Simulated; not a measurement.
```xyz
14

C    -1.7975    0.5123    0.2041
Ge    0.0885    0.2941   -0.2074
C     1.2371    0.4099    1.3551
C     0.4605   -1.2505   -1.3254
F     0.5094    1.6883   -1.1932
H    -1.9582    1.4448    0.7467
H    -2.1543   -0.3156    0.8204
H    -2.3823    0.5384   -0.7164
H     1.0548    1.3449    1.8866
H     2.2851    0.3774    1.0545
H     1.0437   -0.4216    2.0361
H     0.2321   -2.1751   -0.7910
H     1.5136   -1.2635   -1.6094
H    -0.1454   -1.2132   -2.2316
```

Geometry: PBE0-D4/def2-TZVP.

Theory: RKS PBE0-D4/def2-TZVPP.

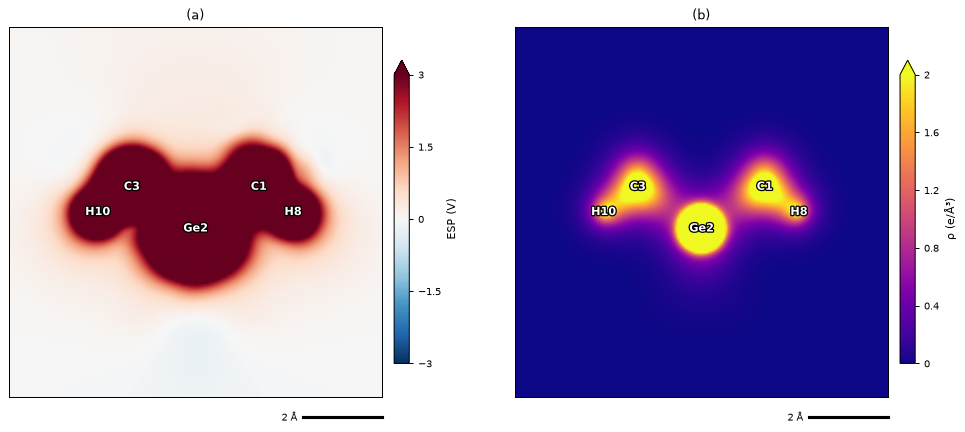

C₃H₉FGe (SMILES [CH3][Ge]([CH3])([CH3])[F]). (a) electrostatic potential; (b) electron density on the plane of atoms C1, Ge2 and C3.

### What do the fields say about this system?

The section cuts through C, Ge and H sites.
C–Ge (1.94 Å): ρ is about 0.9 e/Å³ halfway.
C–H (1.09 Å): ρ at the midpoint is about 2 e/Å³.
The potential has no marked negative region in this plane.

Cost: a run of the PBE0-D4/def2-TZVPP single point behind this (14 atoms in its input) took 3.8 s of wall time on 4 threads of Arm Neoverse V2. Launch command: `dft run in.yaml --threads 4 --pin off --events-out ev --progress --plain --max-ram 11315MiB`. The host was shared with other jobs. The program was a development build.
